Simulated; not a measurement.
## Geometry relaxation of CsLi$_{2}$F$_{3}$ (part 1 of 3)

The run: geometry relaxation of CsLi$_{2}$F$_{3}$ (P1, 6 atoms in the cell). Method and program: DFT, PBEsol, plane waves, PAW, no spin polarisation.

The structure was built on a prototype by a generator; it need not be a known phase.

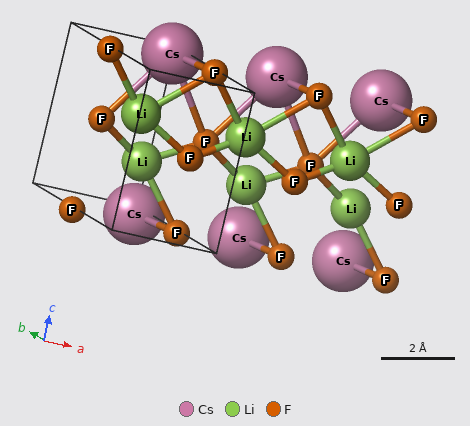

Fig. 1: The starting structure (ball-and-stick view of the cell of the calculation, set on other vectors, repeated 3 × 1 × 1, seen slightly off an axis). An atom can appear more than once, as a periodic image.

**Summary**

| quantity | value |
| --- | --- |
| outcome | converged |
| space group (tolerance 0.01 Å) | P1 (1) → C2/m (12) |
| electrons treated | 36 |
| free energy | −8401.6095 eV |
| Fermi energy | 5.434 eV |
| pressure | 0.00 GPa |
| final volume | 85.57 Å³ |
| largest force (length of the vector) at the end | 0.002 eV/Å |
| final cell | a = 5.520 Å, b = 6.243 Å, c = 6.243 Å, α = 146.81°, β = 132.34°, γ = 60.72° |
| hardware | 2 threads of Arm Neoverse V2, 112 GiB of memory available, shared host |
| wall time | 3.1 min (CPU time 6.1 min) |
| peak memory | 0.51 GiB |

**The input**
```yaml
crystal:
  lattice:
    - [-1.5845790162, 2.7731503265, 4.918371805]
    - [1.6622601338, -2.8719101693, 4.998475903]
    - [1.5906704555, 2.8753117493, -4.9740292618]
  atoms:
    - { symbol: Cs, position: [-0.0436866921, 0.0777012747, -0.0014786853] }
    - { symbol: Li, position: [0.6928463699, 0.6939059801, 0.0510437206] }
    - { symbol: Li, position: [0.3549541863, 0.3185271, 0.0001655119] }
    - { symbol: F, position: [0.4698221283, 0.0304789757, 0.4886107116] }
    - { symbol: F, position: [0.2037693435, 0.741953771, 0.4637658586] }
    - { symbol: F, position: [0.7721291986, 0.2344823801, 0.4904706211] }
kpoints:
  mp_grid: { grid: [6, 6, 6] }
hamiltonian:
  xc: pbesol
scf:
  occupations: { method: fermi_dirac, width: 0.05 }
relax:
  f_tol: 0.01
  cell: {}
  max_steps: 120
```

Command:
```bash
dft run input.yaml --threads 2 --pin off --max-ram 2211MiB --backend cpu --events-out ev --progress --plain --runs-dir out
```

**What the program printed**
```
Engine: dft, aarch64-unknown-linux-gnu
Pseudopotentials: kind: paw
Pseudopotential: Cs, paw, valence charge 9, recommended cutoff 420 eV (normal), Cs.paw
Pseudopotential: Li, paw, valence charge 3, recommended cutoff 420 eV (normal), Li.paw
Pseudopotential: F, paw, valence charge 7, recommended cutoff 420 eV (normal), F.paw
Functional definition: PBEsol
  exchange = pbesol_x
  correlation = pbesol_c
Crystal: 6 atoms, lattice volume = 91.092 Å³
Basis set: ecut = 420 eV, 1787 PW (Γ), exchange–correlation on 80×90×80 points (8 copies of the dense FFT grid, shifted against one another)
Bands: 24, of which v1, the nominal top of the filled ones, is band 18 counted from 1 (17 counted from 0)
Symmetry: 1 space group operations
Space group: P1 (ITA 1), of the structure as read, at distance tolerance 4.5e-5 Å
k-points: 112 of 216 (time reversal used)
Non-local potential: Cs, projectors of the file, l = 0: 3, l = 1: 2, l = 2: 2, l = 3: 2
Non-local potential: Li, projectors of the file, l = 0: 3, l = 1: 2, l = 2: 1
Non-local potential: F, projectors of the file, l = 0: 2, l = 1: 2, l = 2: 1
PAW form: soft (Blöchl's): semilocal exchange-correlation on the pseudo side does not see the compensation charge
PAW frozen core: Cs, regenerated for the run's functional, and the local potential with it (the file was generated under x = pbe(κ = 0.804, μ = 0.2195149727645171), c = pbe(β = 0.06672455060314922))
PAW frozen core: F, regenerated for the run's functional, and the local potential with it (the file was generated under x = pbe(κ = 0.804, μ = 0.2195149727645171), c = pbe(β = 0.06672455060314922))
PAW one-centre angular grid: Cs, 194 points (default); XC on 64 Gauss nodes
PAW one-centre angular grid: Li, 110 points (default); XC on 64 Gauss nodes
PAW one-centre angular grid: F, 110 points (default); XC on 64 Gauss nodes
Initial density: superposition of atomic densities (neutral atoms: chi_scale 0, normalization atom), corrected by the library's trained network
Initial wavefunctions: pseudopotential atomic-orbital guess
Functional: x = pbesol(κ = 0.804, μ = 0.12345679012345678), c = pbesol(β = 0.046)
SCF iter   1: F=—  HF=-8399.964753 eV  |F-HF|=—  |Δ(HF+E_count)|=         —  Δρ=1.15e-2  dr2=8.00e-2  ethr=1.77e-3  ⟨swp⟩=7.9  Hψ=14896  notcnv=0
preconditioner: auto → Resta (q_TF=auto, 2.337 Å⁻¹)  ε∞=3.1  [insulator: Δε(μ)=5.252 eV  Ē_g=15.088 eV  σ=0.050 eV  W_gap=1.00  n_scr=20 (ndim 8)  ℏωp=22.0 eV  f_vac=0.077  D(μ)=0.00/eV (n_scr^D=0)  ε∞_Penn≈3.1]
SCF iter   2: F=—  HF=-8399.942815 eV  |F-HF|=—  |Δ(HF+E_count)|=   2.19e-2  Δρ=3.07e-3  dr2=3.32e-3  ethr=2.22e-4  ⟨swp⟩=2.2  Hψ=5813  notcnv=0  defer=157
SCF iter   3: F=—  HF=-8399.942367 eV  |F-HF|=—  |Δ(HF+E_count)|=   4.47e-4  Δρ=9.15e-4  dr2=5.86e-4  ethr=9.21e-6  ⟨swp⟩=2.1  Hψ=4272  notcnv=0  defer=157
SCF iter   4: F=—  HF=-8399.942731 eV  |F-HF|=—  |Δ(HF+E_count)|=   3.63e-4  Δρ=2.67e-4  dr2=5.77e-5  ethr=1.63e-6  ⟨swp⟩=2.0  Hψ=4547  notcnv=0  defer=157
SCF iter   5: F=—  HF=-8399.942792 eV  |F-HF|=—  |Δ(HF+E_count)|=   6.12e-5  Δρ=1.85e-4  dr2=2.20e-5  ethr=1.60e-7  ⟨swp⟩=2.2  Hψ=4136  notcnv=0  defer=157
SCF iter   6: F=—  HF=-8399.942797 eV  |F-HF|=—  |Δ(HF+E_count)|=   4.78e-6  Δρ=3.11e-5  dr2=9.36e-7  ethr=6.12e-8  ⟨swp⟩=2.2  Hψ=4024  notcnv=0  defer=157
SCF iter   7: F=-8399.942798 eV  HF=-8399.942798 eV  |F-HF|=4.38e-8  |Δ(HF+E_count)|=   1.25e-6  Δρ=7.87e-6  dr2=7.99e-8  ethr=2.78e-10  ⟨swp⟩=4.0  Hψ=8960  notcnv=0
SCF 1 converged in 7 iterations: F = -8399.942798 eV  dr2 = 7.99e-8
  greatest PAW one-centre occupation: 1.000 electrons in one spin orbital (limit 2), on the Li atom at site 1 (counted from 0), in its partial waves of l = 0
relax step   1: F+E_penalty+E_count = -8399.94279799 eV  Δ(F+E_penalty+E_count) = +0.000e0 eV  max|allowed force component| = 8.605e-1 eV/Å  Δτ_max = 0.0000 Å  P = +1.154 GPa  Ω = 91.092 Å³  (7 SCF iters, dr2 threshold 1.00e-7 eV, accepted)
Crystal: 6 atoms, lattice volume = 91.488 Å³
Basis set: ecut = 420 eV, 1793 PW (Γ), exchange–correlation on 80×90×80 points (8 copies of the dense FFT grid, shifted against one another)
Initial density: handed on by an earlier stage of this run
Initial wavefunctions: those handed on with the density
iter 1 solved again at ethr=6.80e-4 eV; its pass at ethr=3.10e-3 eV (dr2=2.45e-1 eV) is discarded
SCF iter   1: F=—  HF=-8400.345828 eV  |F-HF|=—  |Δ(HF+E_count)|=         —  Δρ=1.36e-2  dr2=2.58e-1  ethr=6.80e-4  ⟨swp⟩=1.0  Hψ=15958  notcnv=0
preconditioner: auto → Resta (q_TF=auto, 2.336 Å⁻¹)  ε∞=3.1  [insulator: Δε(μ)=5.617 eV  Ē_g=15.258 eV  σ=0.050 eV  W_gap=1.00  n_scr=20 (ndim 8)  ℏωp=22.0 eV  f_vac=0.055  D(μ)=0.00/eV (n_scr^D=0)  ε∞_Penn≈3.1]
SCF iter   2: F=—  HF=-8400.277247 eV  |F-HF|=—  |Δ(HF+E_count)|=   6.86e-2  Δρ=6.43e-3  dr2=5.54e-2  ethr=6.80e-4  ⟨swp⟩=2.5  Hψ=4700  notcnv=0
SCF iter   3: F=—  HF=-8400.260518 eV  |F-HF|=—  |Δ(HF+E_count)|=   1.67e-2  Δρ=1.69e-3  dr2=2.26e-3  ethr=1.54e-4  ⟨swp⟩=2.9  Hψ=4967  notcnv=0
SCF iter   4: F=—  HF=-8400.260270 eV  |F-HF|=—  |Δ(HF+E_count)|=   2.47e-4  Δρ=1.08e-3  dr2=7.59e-4  ethr=6.28e-6  ⟨swp⟩=2.0  Hψ=4480  notcnv=0
SCF iter   5: F=—  HF=-8400.260164 eV  |F-HF|=—  |Δ(HF+E_count)|=   1.06e-4  Δρ=1.80e-4  dr2=2.71e-5  ethr=2.11e-6  ⟨swp⟩=2.0  Hψ=4189  notcnv=0
SCF iter   6: F=—  HF=-8400.260208 eV  |F-HF|=—  |Δ(HF+E_count)|=   4.31e-5  Δρ=1.08e-4  dr2=6.49e-6  ethr=7.52e-8  ⟨swp⟩=2.0  Hψ=4406  notcnv=0
SCF iter   7: F=-8400.260208 eV  HF=-8400.260207 eV  |F-HF|=3.88e-7  |Δ(HF+E_count)|=   2.73e-7  Δρ=2.46e-5  dr2=3.68e-7  ethr=1.67e-9  ⟨swp⟩=3.0  Hψ=11213  notcnv=0
SCF 2 converged in 7 iterations: F = -8400.260208 eV  dr2 = 3.68e-7
[... from here on the iterations of each SCF are left out, up to the last one ...]
relax step   2: F+E_penalty+E_count = -8400.26020768 eV  Δ(F+E_penalty+E_count) = -3.174e-1 eV  max|allowed force component| = 5.804e-1 eV/Å  Δτ_max = 0.1950 Å  P = +0.356 GPa  Ω = 91.488 Å³  energy of the carried Pulay correction = -1.049e-3 eV  (7 SCF iters, dr2 threshold 6.00e-7 eV, accepted)
Crystal: 6 atoms, lattice volume = 91.552 Å³
Basis set: ecut = 420 eV, 1797 PW (Γ), exchange–correlation on 80×90×80 points (8 copies of the dense FFT grid, shifted against one another)
preconditioner: auto → Resta (q_TF=auto, 2.335 Å⁻¹)  ε∞=3.0  [insulator: Δε(μ)=5.776 eV  Ē_g=15.350 eV  σ=0.050 eV  W_gap=1.00  n_scr=20 (ndim 8)  ℏωp=22.0 eV  f_vac=0.073  D(μ)=0.00/eV (n_scr^D=0)  ε∞_Penn≈3.0]
SCF 3 converged in 7 iterations: F = -8400.454425 eV  dr2 = 3.62e-7
relax step   3: F+E_penalty+E_count = -8400.45442506 eV  Δ(F+E_penalty+E_count) = -1.942e-1 eV  max|allowed force component| = 3.282e-1 eV/Å  Δτ_max = 0.2000 Å  P = +0.182 GPa  Ω = 91.552 Å³  energy of the carried Pulay correction = -1.218e-3 eV  (7 SCF iters, dr2 threshold 6.00e-7 eV, accepted)
Crystal: 6 atoms, lattice volume = 91.563 Å³
Basis set: ecut = 420 eV, 1799 PW (Γ), exchange–correlation on 80×90×80 points (8 copies of the dense FFT grid, shifted against one another)
preconditioner: auto → Resta (q_TF=auto, 2.335 Å⁻¹)  ε∞=3.0  [insulator: Δε(μ)=5.959 eV  Ē_g=15.441 eV  σ=0.050 eV  W_gap=1.00  n_scr=20 (ndim 8)  ℏωp=22.0 eV  f_vac=0.089  D(μ)=0.00/eV (n_scr^D=0)  ε∞_Penn≈3.0]
SCF 4 converged in 7 iterations: F = -8400.656330 eV  dr2 = 3.79e-7
relax step   4: F+E_penalty+E_count = -8400.65633038 eV  Δ(F+E_penalty+E_count) = -2.019e-1 eV  max|allowed force component| = 3.730e-1 eV/Å  Δτ_max = 0.1975 Å  P = -0.097 GPa  Ω = 91.563 Å³  energy of the carried Pulay correction = -1.246e-3 eV  (7 SCF iters, dr2 threshold 6.00e-7 eV, accepted)
Crystal: 6 atoms, lattice volume = 91.437 Å³
preconditioner: auto → Resta (q_TF=auto, 2.336 Å⁻¹)  ε∞=3.0  [insulator: Δε(μ)=6.063 eV  Ē_g=15.565 eV  σ=0.050 eV  W_gap=1.00  n_scr=18 (ndim 8)  ℏωp=22.0 eV  f_vac=0.103  D(μ)=0.00/eV (n_scr^D=0)  ε∞_Penn≈3.0]
SCF 5 converged in 7 iterations: F = -8400.850383 eV  dr2 = 3.42e-7
relax step   5: F+E_penalty+E_count = -8400.85038299 eV  Δ(F+E_penalty+E_count) = -1.941e-1 eV  max|allowed force component| = 4.367e-1 eV/Å  Δτ_max = 0.1990 Å  P = +0.219 GPa  Ω = 91.437 Å³  energy of the carried Pulay correction = -9.140e-4 eV  (7 SCF iters, dr2 threshold 6.00e-7 eV, accepted)
Crystal: 6 atoms, lattice volume = 91.213 Å³
preconditioner: auto → Resta (q_TF=auto, 2.337 Å⁻¹)  ε∞=3.0  [insulator: Δε(μ)=6.169 eV  Ē_g=15.622 eV  σ=0.050 eV  W_gap=1.00  n_scr=18 (ndim 8)  ℏωp=22.0 eV  f_vac=0.101  D(μ)=0.00/eV (n_scr^D=0)  ε∞_Penn≈3.0]
SCF 6 converged in 7 iterations: F = -8400.996204 eV  dr2 = 1.17e-7
relax step   6: F+E_penalty+E_count = -8400.99620414 eV  Δ(F+E_penalty+E_count) = -1.458e-1 eV  max|allowed force component| = 5.874e-1 eV/Å  Δτ_max = 0.1944 Å  P = +0.556 GPa  Ω = 91.213 Å³  energy of the carried Pulay correction = -3.205e-4 eV  (7 SCF iters, dr2 threshold 6.00e-7 eV, accepted)
Crystal: 6 atoms, lattice volume = 91.220 Å³
Basis set: ecut = 420 eV, 1803 PW (Γ), exchange–correlation on 80×90×80 points (8 copies of the dense FFT grid, shifted against one another)
preconditioner: auto → Resta (q_TF=auto, 2.337 Å⁻¹)  ε∞=3.0  [insulator: Δε(μ)=6.287 eV  Ē_g=15.610 eV  σ=0.050 eV  W_gap=1.00  n_scr=18 (ndim 8)  ℏωp=22.0 eV  f_vac=0.089  D(μ)=0.00/eV (n_scr^D=0)  ε∞_Penn≈3.0]
SCF 7 converged in 6 iterations: F = -8401.164871 eV  dr2 = 5.30e-7
relax step   7: F+E_penalty+E_count = -8401.16487106 eV  Δ(F+E_penalty+E_count) = -1.687e-1 eV  max|allowed force component| = 3.710e-1 eV/Å  Δτ_max = 0.1952 Å  P = -0.079 GPa  Ω = 91.220 Å³  energy of the carried Pulay correction = -3.381e-4 eV  (6 SCF iters, dr2 threshold 6.00e-7 eV, accepted)
Crystal: 6 atoms, lattice volume = 91.361 Å³
Basis set: ecut = 420 eV, 1801 PW (Γ), exchange–correlation on 80×90×80 points (8 copies of the dense FFT grid, shifted against one another)
preconditioner: auto → Resta (q_TF=auto, 2.336 Å⁻¹)  ε∞=3.0  [insulator: Δε(μ)=6.472 eV  Ē_g=15.663 eV  σ=0.050 eV  W_gap=1.00  n_scr=18 (ndim 8)  ℏωp=22.0 eV  f_vac=0.081  D(μ)=0.00/eV (n_scr^D=0)  ε∞_Penn≈3.0]
SCF 8 converged in 7 iterations: F = -8401.305756 eV  dr2 = 1.03e-7
relax step   8: F+E_penalty+E_count = -8401.30575634 eV  Δ(F+E_penalty+E_count) = -1.409e-1 eV  max|allowed force component| = 2.996e-1 eV/Å  Δτ_max = 0.2000 Å  P = -0.234 GPa  Ω = 91.361 Å³  energy of the carried Pulay correction = -7.124e-4 eV  (7 SCF iters, dr2 threshold 6.00e-7 eV, accepted)
Crystal: 6 atoms, lattice volume = 91.056 Å³
Basis set: ecut = 420 eV, 1785 PW (Γ), exchange–correlation on 80×90×80 points (8 copies of the dense FFT grid, shifted against one another)
preconditioner: auto → none  [insulator: Δε(μ)=6.461 eV  Ē_g=15.670 eV  σ=0.050 eV  W_gap=1.00  n_scr=16 (ndim 8)  ℏωp=22.0 eV  f_vac=0.068  D(μ)=0.00/eV (n_scr^D=0)  ε∞_Penn≈3.0]
SCF 9 converged in 7 iterations: F = -8401.436612 eV  dr2 = 9.18e-8
relax step   9: F+E_penalty+E_count = -8401.43661218 eV  Δ(F+E_penalty+E_count) = -1.309e-1 eV  max|allowed force component| = 2.327e-1 eV/Å  Δτ_max = 0.1967 Å  P = -0.605 GPa  Ω = 91.056 Å³  energy of the carried Pulay correction = +9.601e-5 eV  (7 SCF iters, dr2 threshold 6.00e-7 eV, accepted)
Crystal: 6 atoms, lattice volume = 87.667 Å³
Basis set: ecut = 420 eV, 1735 PW (Γ), exchange–correlation on 80×90×80 points (8 copies of the dense FFT grid, shifted against one another)
preconditioner: auto → none  [insulator: Δε(μ)=6.837 eV  Ē_g=15.828 eV  σ=0.050 eV  W_gap=1.00  n_scr=16 (ndim 8)  ℏωp=22.4 eV  f_vac=0.036  D(μ)=0.00/eV (n_scr^D=0)  ε∞_Penn≈3.0]
SCF 10 converged in 7 iterations: F = -8401.528666 eV  dr2 = 6.19e-8
relax step  10: F+E_penalty+E_count = -8401.52866599 eV  Δ(F+E_penalty+E_count) = -9.205e-2 eV  max|allowed force component| = 1.353e-1 eV/Å  Δτ_max = 0.1287 Å  P = +0.004 GPa  Ω = 87.667 Å³  energy of the carried Pulay correction = +9.258e-3 eV  (7 SCF iters, dr2 threshold 6.00e-7 eV, accepted)
Crystal: 6 atoms, lattice volume = 86.807 Å³
Basis set: ecut = 420 eV, 1699 PW (Γ), exchange–correlation on 80×90×80 points (8 copies of the dense FFT grid, shifted against one another)
preconditioner: auto → none  [insulator: Δε(μ)=6.940 eV  Ē_g=15.857 eV  σ=0.050 eV  W_gap=1.00  n_scr=16 (ndim 8)  ℏωp=22.5 eV  f_vac=0.025  D(μ)=0.00/eV (n_scr^D=0)  ε∞_Penn≈3.0]
SCF 11 converged in 7 iterations: F = -8401.562735 eV  dr2 = 5.02e-8
relax step  11: F+E_penalty+E_count = -8401.56273492 eV  Δ(F+E_penalty+E_count) = -3.407e-2 eV  max|allowed force component| = 3.657e-2 eV/Å  Δτ_max = 0.1059 Å  P = -0.700 GPa  Ω = 86.807 Å³  energy of the carried Pulay correction = +1.164e-2 eV  (7 SCF iters, dr2 threshold 6.00e-7 eV, accepted)
Crystal: 6 atoms, lattice volume = 85.112 Å³
Basis set: ecut = 420 eV, 1641 PW (Γ), exchange–correlation on 80×90×80 points (8 copies of the dense FFT grid, shifted against one another)
preconditioner: auto → none  [insulator: Δε(μ)=7.044 eV  Ē_g=15.956 eV  σ=0.050 eV  W_gap=1.00  n_scr=16 (ndim 8)  ℏωp=22.8 eV  f_vac=0.018  D(μ)=0.00/eV (n_scr^D=0)  ε∞_Penn≈3.0]
SCF 12 converged in 6 iterations: F = -8401.572795 eV  dr2 = 5.02e-8
```
